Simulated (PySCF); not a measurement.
# Atomic calculation, with input and output: Au⁺

Au⁺, configuration 1s2 2s2 2p6 3s2 3p6 3d10 4s2 4p6 4d10 4f14 5s2 5p6 5d9 6p1, multiplicity 3. Computed at this level: unrestricted PBE, def2-QZVPPD with ECP60, scalar-relativistic core potential (PySCF).

The input:
```python
from pyscf import gto, scf, dft, mp, cc
import basis_set_exchange as bse
txt = bse.get_basis("def2-QZVPPD", elements=["Au"], fmt="nwchem", header=False)
cut = txt.index("\nECP")
mol = gto.M(atom="Au 0 0 0", charge=1, spin=2, symmetry="D2h",
            basis=gto.basis.parse(txt[:cut]),
            ecp={"Au": gto.basis.parse_ecp(txt[cut:])})
mf = dft.UKS(mol, xc="PBE")
mf.irrep_nelec = {'Ag': (3, 2), 'B1g': (1, 1), 'B2g': (1, 1), 'B3g': (1, 1), 'B1u': (2, 1), 'B2u': (1, 1), 'B3u': (1, 1)}
mf.kernel()
```

The script is an equivalent of what the driver set up; the driver started from orbitals of its own, so the log can be shorter than this script's would be, and it computed the properties (radii, ⟨L²⟩, response) afterwards. It held the occupations shell by shell, which the script's counts by irreducible representation don't always enforce.

Launched within a batch (the task file carries these settings):
```bash
OMP_NUM_THREADS=1 python <driver script> TASK.json OUT
```

The program's output (extracts):
```
damping factor = 0
level_shift factor = 0
DIIS = <class 'pyscf.scf.diis.CDIIS'>
diis_start_cycle = 1
diis_space = 10
diis_damp = 0
SCF conv_tol = 1e-09
SCF conv_tol_grad = None
number electrons alpha = 10  beta = 8
XC functionals = PBE
    J. P. Perdew, K. Burke, and M. Ernzerhof.,  Phys. Rev. Lett. 77, 3865 (1996)
    J. P. Perdew, K. Burke, and M. Ernzerhof.,  Phys. Rev. Lett. 78, 1396 (1997)
    J. P. Perdew, K. Burke, and M. Ernzerhof.,  Phys. Rev. Lett. 77, 3865 (1996)
    J. P. Perdew, K. Burke, and M. Ernzerhof.,  Phys. Rev. Lett. 78, 1396 (1997)
cycle= 1 E= -135.061696039763  delta_E= -0.013  |g|= 0.051  |ddm|= 0.336
cycle= 2 E= -135.061843321501  delta_E= -0.000147  |g|= 0.0454  |ddm|= 0.0535
cycle= 3 E= -135.062443043524  delta_E= -0.0006  |g|= 0.00436  |ddm|= 0.0251
cycle= 4 E= -135.062447751525  delta_E= -4.71e-06  |g|= 0.000257  |ddm|= 0.00299
cycle= 5 E= -135.062447771626  delta_E= -2.01e-08  |g|= 5.82e-05  |ddm|= 0.000201
cycle= 6 E= -135.06244777289  delta_E= -1.26e-09  |g|= 1.91e-06  |ddm|= 4.92e-05
cycle= 7 E= -135.062447772892  delta_E= -1.82e-12  |g|= 5.2e-08  |ddm|= 2.34e-06
converged SCF energy = -135.062447772892  <S^2> = 2.0005279  2S+1 = 3.0003519
```

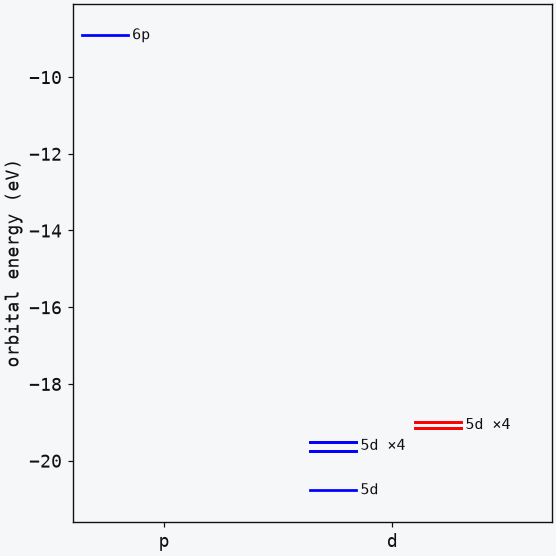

*Orbital energies of the mean field, from the top down to −20.8 eV, by angular momentum, α spin at the left of each column and β at the right; ×n counts the orbitals under one label. Empty levels that the record names by l alone aren't drawn.*

The highest filled orbital is 6p α at −8.92 eV, the lowest empty one d β at −18.5 eV.

Key numbers:

- outcome: converged
- total energy (valence electrons, under a core potential): −135.062448 hartree
- ⟨S²⟩: 2.001
- ⟨L²⟩: 8.03
- SCF iterations: 7
- hardware: 1 thread of Arm Neoverse V2, 23 GiB of memory available, shared host
- wall time: 1.5 s

Remarks:

The driver held the occupations shell by shell, and empty s levels lie below the filled 6p. This is not the ground configuration of the species. ⟨L²⟩ departs from that of the intended term, so the determinant mixes terms.
